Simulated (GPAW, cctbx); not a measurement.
# What bonds do to a routine refinement of Ga₂O₃

Ga₂O₃ in the monoclinic space group C2/m; a = 12.545 Å, b = 3.114 Å, c = 5.936 Å and β = 103.7°. X-ray intensities were simulated from a density by PBE in GPAW (a 550 eV cutoff and 6 × 4 × 6 k-points in the primitive cell), with known thermal motion and noise (60,000 counts for the strongest reflection, and 1.5 % on top), and then refined in cctbx with spherical atoms, as is usual. The goodness of fit tells how far the misfit exceeds the noise, for three ranges of the data; d is the spacing of the reflecting planes.

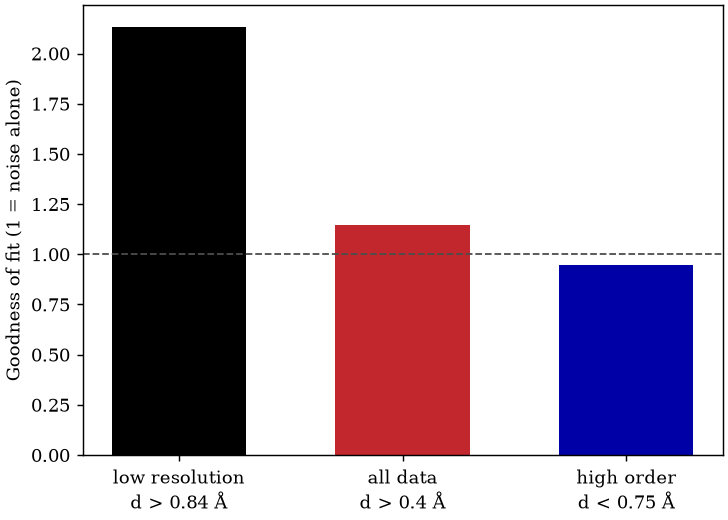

With the low-resolution data alone the goodness of fit is 2.1, with the high-order data 0.9. Electrons moved by bonding scatter mostly to low angles, and spherical atoms can't follow them there. In all three fits the displacement parameters stay within 5 % or three standard uncertainties of the true ones.

Wall times of the underlying runs (Ga2O3), on shared hosts:

| program | run | level | atoms | k-mesh | cutoff | hardware | runs | wall time |
| --- | --- | --- | --- | --- | --- | --- | --- | --- |
| GPAW | SCF and density | PBE | 10 | 6×4×6 | 550 eV | 8 MPI ranks of Arm Neoverse V2 | 1 | 29 s |
| cctbx | simulated reflections | – | – | – | – | 1 thread of Arm Neoverse V2 | 1 | 0.28 s |
| cctbx | refinement | – | – | – | – | 1 thread of Arm Neoverse V2 | 3 | 0.38 to 0.39 s each |

Each time is that of one step. Some steps read the files of earlier runs, which need not all be listed here.
